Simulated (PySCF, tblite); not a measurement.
# C₁₀H₁₀Fe: changes of charge

What do calculations give for the changes of charge of C₁₀H₁₀Fe?

Programs: tblite 0.8.0 and PySCF 2.14.0, with routines of our own; each step states its level. All values are computed. Atoms count from 0.

### Step 1. The system as given

21 atoms, charge 0, multiplicity 1; geometry from: start built from the parent or by distance geometry.

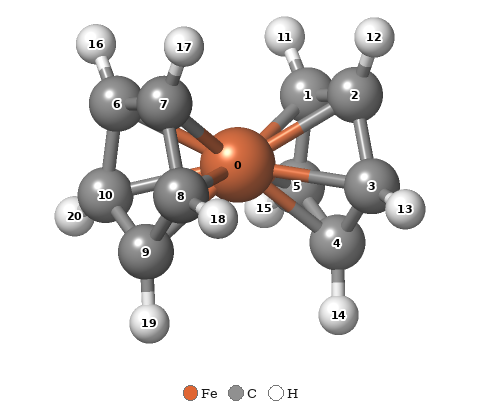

The starting geometry (iron orange, carbon grey, hydrogen white); sticks join atoms by distance alone.

### Step 2. Geometry optimisation with GFN2-xTB

Job settings and geometry (Å):

```
{"job": {"kind": "relax", "xc": "GFN2-xTB", "basis": "xTB"}, "charge": 0, "multiplicity": 1}
Fe     0.016600    -0.004400    -0.004900
C      1.200700     0.008400     1.615100
C      0.393500     1.147600     1.639000
C     -0.983400     0.732600     1.613700
C     -0.987700    -0.711600     1.646600
C      0.359400    -1.153400     1.628600
C      1.213200     0.006900    -1.648400
C      0.386400     1.163600    -1.631700
C     -0.971900     0.707600    -1.637300
C     -0.990600    -0.713900    -1.630500
C      0.367500    -1.156000    -1.643200
H      2.291700    -0.009700     1.619400
H      0.704000     2.192100     1.631800
H     -1.852700     1.358100     1.603000
H     -1.874300    -1.328600     1.614200
H      0.698000    -2.186000     1.639200
H      2.302800     0.007000    -1.614800
H      0.708200     2.178600    -1.620200
H     -1.863700     1.360400    -1.606600
H     -1.852900    -1.348000    -1.605700
H      0.703100    -2.175000    -1.611000
```

Launch:

```
$ OMP_NUM_THREADS=4 python redox_run.py task.json out
```

The driver reads the jobs from task.json and runs them one after another.

What it wrote:

```text
step      E/eV     max force
  0    -804.74580    1.408
  1    -804.82236    0.624
  2    -804.84478    0.325
  3    -804.86658    0.255
  4    -804.87387    0.196
  5    -804.88452    0.214
  6    -804.89957    0.305
  7    -804.92481    0.368
  8    -804.95120    0.360
  9    -804.97057    0.277
 10    -804.98453    0.246
 11    -805.00006    0.285
 12    -805.01565    0.282
 13    -805.02702    0.216
 14    -805.03289    0.208
 15    -805.03582    0.131
 16    -805.03769    0.091
 17    -805.03854    0.052
 18    -805.03891    0.052
 19    -805.03923    0.046
 20    -805.03961    0.056
 21    -805.03989    0.047
 22    -805.04003    0.024
 23    -805.04008    0.018
 24    -805.04013    0.018
 25    -805.04017    0.016
 26    -805.04020    0.012
 27    -805.04022    0.012
 28    -805.04023    0.009
```

Step by step:

| step | energy from step 0 (eV) | largest force (eV/Å) |
| --- | --- | --- |
| 0 | 0.0000 | 1.4083 |
| 1 | -0.0766 | 0.6235 |
| 2 | -0.0990 | 0.3253 |
| 3 | -0.1208 | 0.2550 |
| 4 | -0.1281 | 0.1958 |
| 5 | -0.1387 | 0.2143 |
| 6 | -0.1538 | 0.3050 |
| 7 | -0.1790 | 0.3676 |
| 8 | -0.2054 | 0.3600 |
| 9 | -0.2248 | 0.2767 |
| 10 | -0.2387 | 0.2461 |
| 11 | -0.2543 | 0.2853 |
| 12 | -0.2699 | 0.2817 |
| 13 | -0.2812 | 0.2162 |
| 14 | -0.2871 | 0.2079 |
| 15 | -0.2900 | 0.1309 |
| 16 | -0.2919 | 0.0909 |
| 17 | -0.2927 | 0.0521 |
| 18 | -0.2931 | 0.0523 |
| 19 | -0.2934 | 0.0457 |
| 20 | -0.2938 | 0.0556 |
| 21 | -0.2941 | 0.0468 |
| 22 | -0.2942 | 0.0237 |
| 23 | -0.2943 | 0.0180 |
| 24 | -0.2943 | 0.0179 |
| 25 | -0.2944 | 0.0162 |
| 26 | -0.2944 | 0.0122 |
| 27 | -0.2944 | 0.0122 |
| 28 | -0.2944 | 0.0093 |

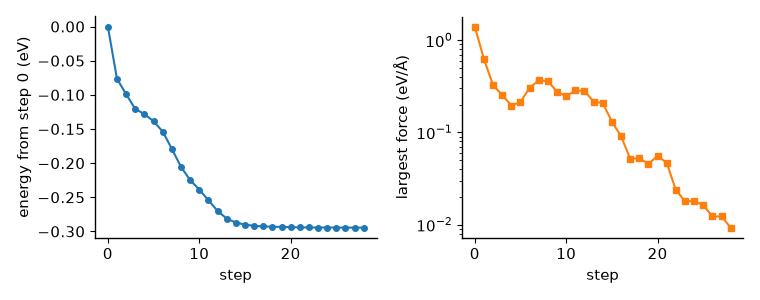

Energy and largest force along the relaxation.

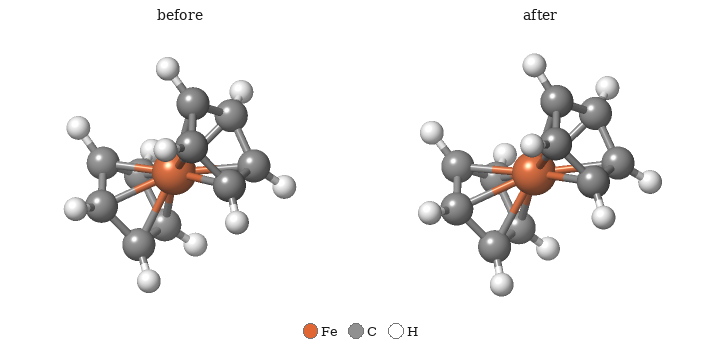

The geometry before (left) and after (right).

Distances of close pairs at the start and the end, largest changes first:

```
   bond  before (Å)  after (Å)  change (Å)
 Fe0–C1       2.007      2.160      +0.153
 Fe0–C5       2.026      2.159      +0.132
Fe0–C10       2.033      2.159      +0.126
 Fe0–C6       2.033      2.158      +0.125
 Fe0–C8       2.037      2.159      +0.122
 Fe0–C7       2.037      2.158      +0.121
 Fe0–C9       2.040      2.159      +0.119
 Fe0–C3       2.040      2.158      +0.117
```

The end geometry stands in the next job.

### Step 3. Harmonic vibrations with GFN2-xTB

Job settings and geometry (Å):

```
{"job": {"kind": "ir", "xc": "GFN2-xTB", "basis": "xTB"}, "charge": 0, "multiplicity": 1}
Fe     0.000091     0.003143    -0.000669
C      1.199797    -0.000315     1.795699
C      0.374794     1.147509     1.791872
C     -0.971723     0.717255     1.788665
C     -0.978941    -0.696316     1.790282
C      0.363240    -1.139785     1.794300
C      1.202044     0.000839    -1.793400
C      0.371606     1.144869    -1.793435
C     -0.973077     0.708956    -1.793530
C     -0.973949    -0.704500    -1.793028
C      0.370302    -1.142092    -1.792801
H      2.274565    -0.006060     1.861818
H      0.711901     2.168586     1.851320
H     -1.838019     1.353580     1.847381
H     -1.852091    -1.323496     1.848920
H      0.690758    -2.163600     1.856278
H      2.277153     0.000281    -1.852502
H      0.704432     2.167024    -1.853144
H     -1.842349     1.341363    -1.853561
H     -1.843943    -1.336277    -1.852358
H      0.701303    -2.164882    -1.851823
```

What it wrote:

```text
mode    cm-1     km/mol
  1      12.8      0.00
  2      91.7      0.00
  3      91.9      0.00
  4     135.4      0.00
  5     221.7      0.00
  6     221.8      0.00
  7     310.8      7.37
  8     370.7      9.96
  9     370.9      9.89
 10     520.0      0.00
 11     520.0      0.00
 12     527.7      0.00
 13     527.7      0.00
 14     760.4      6.26
 15     767.3      0.00
 16     771.3      0.00
 17     771.3      0.00
 18     774.5      0.00
 19     774.9      0.00
 20     781.9      0.00
 21     781.9      0.00
 22     789.7     11.71
 23     790.1     11.68
 24     817.6      0.01
 25     817.7      0.01
 26     827.9      0.00
 27     828.1      0.00
 28    1031.4      0.03
 29    1031.6      0.01
 30    1032.8     11.08
 31    1033.0     11.09
 32    1060.2      0.00
 33    1060.4      0.00
 34    1066.4      0.00
 35    1066.5      0.01
 36    1165.2      0.00
 37    1171.6     17.26
 38    1209.6      0.00
 39    1209.8      0.01
 40    1343.6      0.00
 41    1343.6      0.00
 42    1370.9      0.00
 43    1371.0      0.00
 44    1408.7     16.10
 45    1408.9     15.88
 46    1410.2      0.11
 47    1410.4      0.04
 48    3101.1      0.12
 49    3101.7      0.35
 50    3105.6      0.16
 51    3106.1      0.24
 52    3117.9    109.16
 53    3118.5     54.58
 54    3119.2    132.96
 55    3119.5     10.29
 56    3124.2      0.93
 57    3125.5     19.55
ZPE 420.624  H(298)-E 450.432  G(298)-E 332.645 kJ/mol  S 395.06 J/(mol K)
```

Which atoms move in the most intense modes:

| cm⁻¹ | km/mol | atoms |
| --- | --- | --- |
| 790 | 11.7 | H13 16 %, H18 16 %, H15 13 %, H20 12 % |
| 1172 | 17.3 |  |
| 1409 | 16.1 | C8 11 %, C10 10 % |
| 1409 | 15.9 |  |
| 3118 | 109.2 | H12 33 %, H14 28 %, H11 18 % |
| 3118 | 54.6 | H19 31 %, H16 28 %, H18 14 %, H17 13 % |
| 3119 | 133.0 | H13 21 %, H15 19 %, H11 18 %, H20 15 % |
| 3126 | 19.6 | H13 13 %, H14 12 %, H17 11 % |

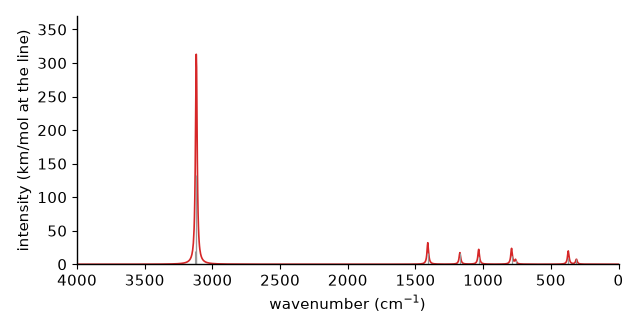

The infrared spectrum from these modes, unscaled. Lines are broadened to a width of 14 cm⁻¹ (Lorentzian).

### Step 4. Single point (C₁₀H₁₀Fe): M06-2X/ma-def2-TZVP

Geometry: PBE0-D3(BJ)/def2-SVP.

Job settings and geometry (Å):

```
{"job": {"kind": "sp", "xc": "M06-2X", "basis": "ma-def2-TZVP", "grid": 3}, "charge": 0, "multiplicity": 1}
Fe     0.000321     0.001711     0.000374
C      1.211434    -0.000304     1.638148
C      0.376095     1.155187     1.635854
C     -0.980919     0.717968     1.634323
C     -0.984428    -0.707779     1.635260
C      0.370408    -1.151654     1.637345
C      1.212814     0.001082    -1.637397
C      0.374985     1.154611    -1.636754
C     -0.980939     0.714428    -1.636074
C     -0.981281    -0.711200    -1.635850
C      0.374426    -1.152037    -1.636375
H      2.300191    -0.003008     1.619510
H      0.715138     2.189793     1.615236
H     -1.860150     1.359983     1.611914
H     -1.866789    -1.345515     1.613711
H      0.704361    -2.187940     1.618152
H      2.301558     0.000811    -1.617774
H      0.711723     2.189982    -1.616711
H     -1.861608     1.354517    -1.614996
H     -1.862252    -1.350867    -1.614579
H      0.710647    -2.187569    -1.616088
```

What it wrote:

```text
coarse grid: 83976 points
cycle   1  E = -1637.9641233684  dE =  1.412e+01  |g| = 7.044e+00  |ddm| = 1.983e+01
cycle   2  E = -1547.4692001960  dE =  9.049e+01  |g| = 2.741e+01  |ddm| = 9.190e+01
cycle   3  E = -1616.0666239580  dE = -6.860e+01  |g| = 1.649e+01  |ddm| = 4.258e+01
cycle   4  E = -1631.0543357614  dE = -1.499e+01  |g| = 1.229e+01  |ddm| = 2.544e+01
cycle   5  E = -1642.1790499944  dE = -1.112e+01  |g| = 7.943e+00  |ddm| = 2.420e+01
cycle   6  E = -1647.8122722329  dE = -5.633e+00  |g| = 4.657e+00  |ddm| = 4.831e+00
cycle   7  E = -1648.0895937653  dE = -2.773e-01  |g| = 4.713e+00  |ddm| = 1.791e+00
cycle   8  E = -1647.5585124018  dE =  5.311e-01  |g| = 5.205e+00  |ddm| = 1.409e+00
cycle   9  E = -1648.6407769835  dE = -1.082e+00  |g| = 4.204e+00  |ddm| = 1.389e+00
cycle  10  E = -1648.0746643302  dE =  5.661e-01  |g| = 4.376e+00  |ddm| = 5.331e+00
cycle  11  E = -1650.6649072635  dE = -2.590e+00  |g| = 2.368e-01  |ddm| = 3.325e+00
cycle  12  E = -1650.6804392432  dE = -1.553e-02  |g| = 2.476e-01  |ddm| = 6.817e-01
cycle  13  E = -1650.6892051643  dE = -8.766e-03  |g| = 1.404e-01  |ddm| = 2.628e-01
cycle  14  E = -1650.6921263084  dE = -2.921e-03  |g| = 3.767e-02  |ddm| = 1.788e-01
cycle  15  E = -1650.6923995187  dE = -2.732e-04  |g| = 1.660e-02  |ddm| = 8.010e-02
cycle  16  E = -1650.6924336715  dE = -3.415e-05  |g| = 5.069e-03  |ddm| = 2.206e-02
cycle  17  E = -1650.6924367996  dE = -3.128e-06  |g| = 1.571e-03  |ddm| = 4.945e-03
final grid: 260168 points
cycle  18  E = -1650.6943337237  dE = -7.933e-06  |g| = 5.477e-03  |ddm| = 7.154e-02
cycle  19  E = -1650.6942927920  dE =  4.093e-05  |g| = 1.952e-02  |ddm| = 1.542e-02
cycle  20  E = -1650.6943374451  dE = -4.465e-05  |g| = 1.116e-03  |ddm| = 1.114e-02
cycle  21  E = -1650.6943377146  dE = -2.695e-07  |g| = 2.480e-04  |ddm| = 1.821e-03
cycle  22  E = -1650.6943377348  dE = -2.017e-08  |g| = 1.188e-04  |ddm| = 6.463e-04
cycle  23  E = -1650.6943377422  dE = -7.369e-09  |g| = 5.646e-05  |ddm| = 2.234e-04
converged SCF energy = -1650.6943377422
```

Wall time 2.3 min (4 threads of Intel Xeon Platinum 8375C at 2.90GHz, shared host); peak memory 3.5 GiB.

### Step 5. Relaxing the molecule with GFN2-xTB

This step treats C₁₀H₁₀Fe+ (doublet).

Job settings and geometry (Å):

```
{"job": {"kind": "relax", "xc": "GFN2-xTB", "basis": "xTB"}, "charge": 1, "multiplicity": 2}
Fe     0.014200    -0.002200    -0.005700
C      1.192000     0.008200     1.739000
C      0.395200     1.145700     1.720700
C     -0.983000     0.739100     1.635200
C     -0.990300    -0.708800     1.670100
C      0.355800    -1.147800     1.713800
C      1.205100     0.007900    -1.772200
C      0.386100     1.161300    -1.714900
C     -0.972800     0.711000    -1.659800
C     -0.991700    -0.714400    -1.653300
C      0.366700    -1.151100    -1.727000
H      2.284400    -0.012400     1.774600
H      0.713900     2.188700     1.726000
H     -1.849100     1.369500     1.612300
H     -1.876400    -1.327100     1.626300
H      0.697900    -2.180600     1.738500
H      2.296000     0.007700    -1.769900
H      0.713900     2.175500    -1.716700
H     -1.862700     1.367000    -1.617600
H     -1.852200    -1.351500    -1.616700
H      0.708000    -2.169600    -1.707500
```

What it wrote:

```text
step      E/eV     max force
  0    -793.38025    1.558
  1    -793.45609    0.625
  2    -793.47748    0.281
  3    -793.49728    0.256
  4    -793.50433    0.200
  5    -793.51306    0.198
  6    -793.52625    0.268
  7    -793.55172    0.406
  8    -793.58188    0.440
  9    -793.60461    0.420
 10    -793.61976    0.376
 11    -793.63190    0.301
 12    -793.64237    0.271
 13    -793.65085    0.180
 14    -793.65522    0.104
 15    -793.65736    0.091
 16    -793.65914    0.103
 17    -793.66045    0.068
 18    -793.66109    0.055
 19    -793.66141    0.047
 20    -793.66167    0.041
 21    -793.66188    0.036
 22    -793.66199    0.021
 23    -793.66204    0.015
 24    -793.66207    0.018
 25    -793.66212    0.021
 26    -793.66216    0.019
 27    -793.66219    0.013
 28    -793.66222    0.012
 29    -793.66224    0.013
 30    -793.66227    0.011
 31    -793.66228    0.007
```

Step by step:

```
step  energy from step 0 (eV)  largest force (eV/Å)
   0                   0.0000                1.5585
   1                  -0.0758                0.6250
   2                  -0.0972                0.2807
   3                  -0.1170                0.2563
   4                  -0.1241                0.2001
   5                  -0.1328                0.1980
   6                  -0.1460                0.2685
   7                  -0.1715                0.4060
   8                  -0.2016                0.4402
   9                  -0.2244                0.4195
  10                  -0.2395                0.3755
  11                  -0.2516                0.3006
  12                  -0.2621                0.2706
  13                  -0.2706                0.1803
  14                  -0.2750                0.1038
  15                  -0.2771                0.0910
  16                  -0.2789                0.1026
  17                  -0.2802                0.0683
  18                  -0.2808                0.0553
  19                  -0.2812                0.0472
  20                  -0.2814                0.0408
  21                  -0.2816                0.0365
  22                  -0.2817                0.0208
  23                  -0.2818                0.0152
  24                  -0.2818                0.0178
  25                  -0.2819                0.0206
  26                  -0.2819                0.0185
  27                  -0.2819                0.0134
  28                  -0.2820                0.0124
  29                  -0.2820                0.0133
  30                  -0.2820                0.0108
  31                  -0.2820                0.0073
```

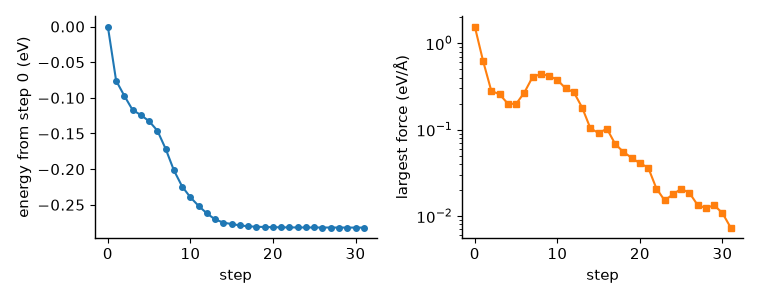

Energy and largest force along the relaxation.

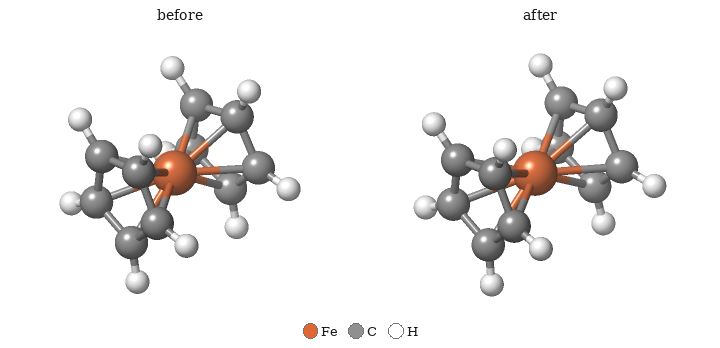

Before and after, at one scale.

Close pairs (by a distance rule), those that changed most:

```
   bond  before (Å)  after (Å)  change (Å)
 Fe0–C8       2.054      2.183      +0.129
 Fe0–C9       2.058      2.184      +0.126
 Fe0–C3       2.058      2.183      +0.125
 Fe0–C5       2.094      2.202      +0.107
 Fe0–C1       2.105      2.212      +0.107
 Fe0–C4       2.078      2.184      +0.106
Fe0–C10       2.099      2.202      +0.102
 Fe0–C7       2.101      2.200      +0.099
```

The next job starts from the end point, and lists it.

### Step 6. Vibrational analysis with GFN2-xTB

Job settings and geometry (Å):

```
{"job": {"kind": "ir", "xc": "GFN2-xTB", "basis": "xTB"}, "charge": 1, "multiplicity": 2}
Fe     0.020968     0.004708    -0.000737
C      1.199009    -0.000423     1.871523
C      0.376454     1.150351     1.844757
C     -0.972507     0.723436     1.805427
C     -0.982756    -0.692334     1.808956
C      0.359651    -1.139050     1.849642
C      1.202076     0.001695    -1.870111
C      0.372108     1.147176    -1.847211
C     -0.973965     0.711415    -1.810567
C     -0.975141    -0.704244    -1.810513
C      0.370146    -1.142275    -1.847395
H      2.270244    -0.008286     1.978530
H      0.713297     2.169060     1.931911
H     -1.838443     1.360747     1.859493
H     -1.857425    -1.317094     1.866353
H      0.682047    -2.162128     1.940500
H      2.273584     0.000954    -1.973065
H      0.702266     2.168081    -1.933315
H     -1.843782     1.342764    -1.868125
H     -1.845701    -1.334633    -1.868112
H      0.698696    -2.163808    -1.932852
```

What it wrote:

```text
mode    cm-1     km/mol
  1       3.8      0.01
  2      65.6      1.22
  3      66.3      1.20
  4     153.1      0.00
  5     214.5      0.08
  6     214.7      0.02
  7     299.9     11.53
  8     300.5     11.43
  9     334.9     13.27
 10     482.4      0.00
 11     483.7      0.00
 12     502.8      0.01
 13     505.5      0.01
 14     766.1      0.00
 15     766.1      0.02
 16     775.3     40.80
 17     780.5      0.38
 18     782.2      0.01
 19     782.4      0.00
 20     807.6      0.03
 21     807.7      0.08
 22     815.7      9.84
 23     815.9      9.65
 24     837.6      0.00
 25     837.9      0.01
 26     839.0      0.02
 27     839.2      0.02
 28    1024.0     18.17
 29    1024.1     17.88
 30    1024.3      1.09
 31    1024.3      1.15
 32    1048.7      0.01
 33    1049.4      0.01
 34    1057.3      0.01
 35    1057.5      0.02
 36    1158.3      0.00
 37    1165.9      0.20
 38    1191.7      0.03
 39    1192.0      0.01
 40    1303.6      0.00
 41    1304.8      0.00
 42    1348.7      0.00
 43    1350.4      0.00
 44    1389.4      0.52
 45    1389.4      0.52
 46    1392.4      0.00
 47    1392.4      0.00
 48    3116.6      0.03
 49    3116.9      0.02
 50    3118.4      0.04
 51    3118.9      0.05
 52    3130.9      0.03
 53    3131.4      0.02
 54    3133.2      0.00
 55    3133.4      0.01
 56    3134.4      0.11
 57    3137.1      2.36
ZPE 418.937  H(298)-E 449.526  G(298)-E 323.075 kJ/mol  S 424.12 J/(mol K)
```

The strongest bands and the atoms that carry them (share of the mass-weighted mode):

```csv
cm⁻¹,km/mol,atoms
300,11.5,Fe0 55 %
300,11.4,Fe0 55 %
335,13.3,Fe0 69 %
775,40.8,"H16 11 %, H20 10 %, H17 10 %"
816,9.8,"H12 17 %, H17 15 %, H14 12 %, H19 12 %"
816,9.7,"H13 17 %, H18 15 %, H11 15 %, H16 13 %"
1024,18.2,"H20 20 %, H18 20 %"
1024,17.9,"H19 23 %, H16 16 %, H17 13 %"
```

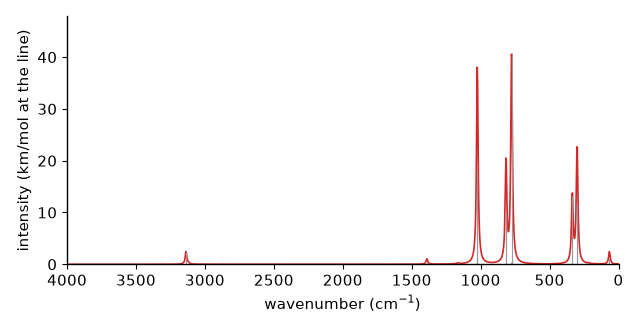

The infrared spectrum from these modes, unscaled. Lines are broadened to a width of 14 cm⁻¹ (Lorentzian).

### Step 7. Single point (C10H10Fe): M06-2X/ma-def2-TZVP

Geometry: PBE0-D3(BJ)/def2-SVP, that of another charge or spin state.

Job settings and geometry (Å):

```
{"job": {"kind": "sp", "xc": "M06-2X", "basis": "ma-def2-TZVP", "grid": 3}, "charge": 0, "multiplicity": 1}
Fe    -0.002085     0.003936    -0.000460
C      1.202683    -0.000421     1.761993
C      0.377742     1.153263     1.717496
C     -0.980490     0.724463     1.655781
C     -0.987033    -0.704961     1.658772
C      0.366789    -1.146090     1.722546
C      1.204666     0.002106    -1.761241
C      0.374618     1.152274    -1.719956
C     -0.981820     0.717790    -1.658545
C     -0.982312    -0.711674    -1.658558
C      0.373589    -1.147170    -1.720175
H      2.292828    -0.005696     1.774695
H      0.725042     2.186384     1.709415
H     -1.856501     1.371453     1.621180
H     -1.868898    -1.344053     1.625808
H      0.704226    -2.182512     1.717501
H      2.294825     0.001558    -1.772900
H      0.717398     2.186924    -1.713183
H     -1.860585     1.361140    -1.625961
H     -1.861540    -1.354379    -1.625515
H      0.715525    -2.182106    -1.712662
```

What it wrote:

```text
coarse grid: 83976 points
cycle   1  E = -1637.6398672129  dE =  1.433e+01  |g| = 6.956e+00  |ddm| = 1.986e+01
cycle   2  E = -1540.6721092621  dE =  9.697e+01  |g| = 2.775e+01  |ddm| = 8.460e+01
cycle   3  E = -1612.7802459164  dE = -7.211e+01  |g| = 1.706e+01  |ddm| = 3.667e+01
cycle   4  E = -1628.8670187551  dE = -1.609e+01  |g| = 1.290e+01  |ddm| = 2.382e+01
cycle   5  E = -1640.3081403044  dE = -1.144e+01  |g| = 8.720e+00  |ddm| = 2.524e+01
cycle   6  E = -1646.5137897335  dE = -6.206e+00  |g| = 5.478e+00  |ddm| = 6.874e+00
cycle   7  E = -1647.9034763420  dE = -1.390e+00  |g| = 4.658e+00  |ddm| = 2.014e+00
cycle   8  E = -1647.6110587020  dE =  2.924e-01  |g| = 5.036e+00  |ddm| = 1.602e+00
cycle   9  E = -1647.5824037867  dE =  2.865e-02  |g| = 5.058e+00  |ddm| = 3.242e-02
cycle  10  E = -1636.5875909796  dE =  1.099e+01  |g| = 6.959e+00  |ddm| = 6.753e+01
cycle  11  E = -1649.7016056316  dE = -1.311e+01  |g| = 2.760e+00  |ddm| = 6.750e+01
cycle  12  E = -1650.1096795415  dE = -4.081e-01  |g| = 2.238e+00  |ddm| = 1.405e+00
cycle  13  E = -1650.6796517093  dE = -5.700e-01  |g| = 2.529e-01  |ddm| = 1.469e+00
cycle  14  E = -1650.6966019308  dE = -1.695e-02  |g| = 1.057e-01  |ddm| = 4.546e-01
cycle  15  E = -1650.6987321620  dE = -2.130e-03  |g| = 2.572e-02  |ddm| = 1.878e-01
cycle  16  E = -1650.6989426707  dE = -2.105e-04  |g| = 8.440e-03  |ddm| = 1.034e-01
cycle  17  E = -1650.6989945258  dE = -5.186e-05  |g| = 4.221e-03  |ddm| = 4.264e-02
cycle  18  E = -1650.6990034613  dE = -8.936e-06  |g| = 2.028e-03  |ddm| = 1.685e-02
final grid: 260168 points
cycle  19  E = -1650.7009129417  dE = -1.075e-05  |g| = 2.817e-03  |ddm| = 7.478e-02
cycle  20  E = -1650.7009077338  dE =  5.208e-06  |g| = 7.159e-03  |ddm| = 8.581e-03
cycle  21  E = -1650.7009141214  dE = -6.388e-06  |g| = 1.861e-03  |ddm| = 5.292e-03
cycle  22  E = -1650.7009146754  dE = -5.539e-07  |g| = 2.984e-04  |ddm| = 1.688e-03
cycle  23  E = -1650.7009148062  dE = -1.309e-07  |g| = 2.224e-04  |ddm| = 1.016e-03
cycle  24  E = -1650.7009148887  dE = -8.247e-08  |g| = 1.789e-04  |ddm| = 7.448e-04
cycle  25  E = -1650.7009150045  dE = -1.158e-07  |g| = 9.817e-05  |ddm| = 1.427e-03
cycle  26  E = -1650.7009150455  dE = -4.099e-08  |g| = 3.763e-05  |ddm| = 1.164e-03
cycle  27  E = -1650.7009150487  dE = -3.241e-09  |g| = 2.347e-05  |ddm| = 2.836e-04
converged SCF energy = -1650.7009150487
```

Run time: 2.7 min. Hardware: 4 threads of Intel Xeon Platinum 8375C at 2.90GHz, shared host; peak memory 3.8 GiB.

(Continued in part 2 of 2.)
